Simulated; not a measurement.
| atom | x (Å) | y (Å) | z (Å) |
| --- | --- | --- | --- |
| F | -1.1332 | -0.9961 | 1.5863 |
| Si | 0.1265 | -1.3120 | 0.6568 |
| C | 0.2957 | 0.1522 | -0.5188 |
| F | 1.4672 | 0.1110 | -1.2251 |
| C | -0.3113 | 1.4680 | -0.3398 |
| O | -0.8060 | 0.5124 | -1.2819 |
| H | 1.3327 | -1.4201 | 1.5065 |
| H | -0.1307 | -2.5538 | -0.1041 |
| H | 0.2039 | 2.3153 | -0.7825 |
| H | -0.9618 | 1.6719 | 0.5057 |

Geometry: PBE0-D4/def2-TZVP.

Theory: RKS PBE0-D4/def2-TZVPP.

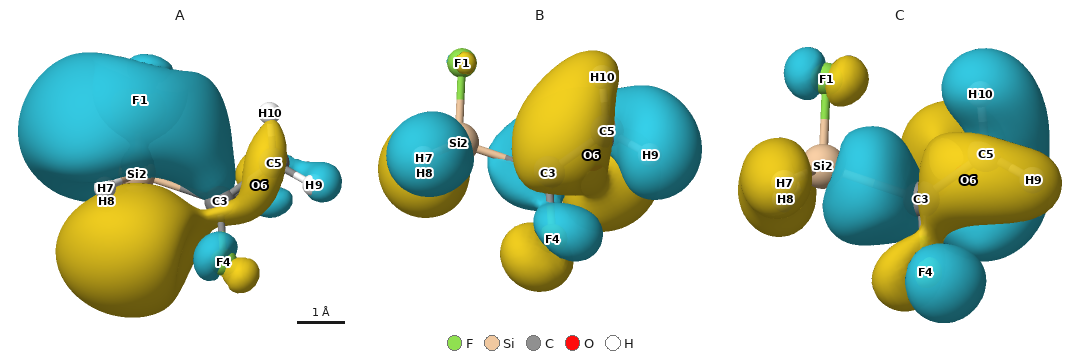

C$_{2}$H$_{4}$F$_{2}$OSi (SMILES F[SiH2]C1(F)CO1). Three frontier orbitals at ±0.06 Å⁻³ᐟ² (yellow and cyan are the two phases), in no order.

Order the three orbitals by energy and name them.

B is the HOMO−1 (−9.22 eV). Its weight (Hirshfeld) is mainly on O6 (about 35 %), C5 (about 20 %), C3 (about 15 %) and F4 (about 10 %). C is the HOMO (−8.51 eV). By Hirshfeld shares it lies mainly on O6 (about 40 %), C3 (about 15 %), C5 (about 15 %), F4 (about 10 %) and Si2 (about 10 %). A is the LUMO (−0.24 eV). Its weight (Hirshfeld) is mainly on Si2 (about 55 %), F1 (about 10 %), C3 (about 10 %), H8 (about 5 %) and H7 (about 5 %).

What is the HOMO–LUMO gap?

8.27 eV between the orbital energies.

The PBE0-D4/def2-TZVPP single point behind this (10 atoms in its input) needed 1.9 s of wall time on 4 threads of Intel Xeon Platinum 8559C. Launch command: `dft run in.yaml --threads 4 --pin off --events-out ev --progress --plain --max-ram 10444MiB`. The host was shared with other jobs. The program was a development build.
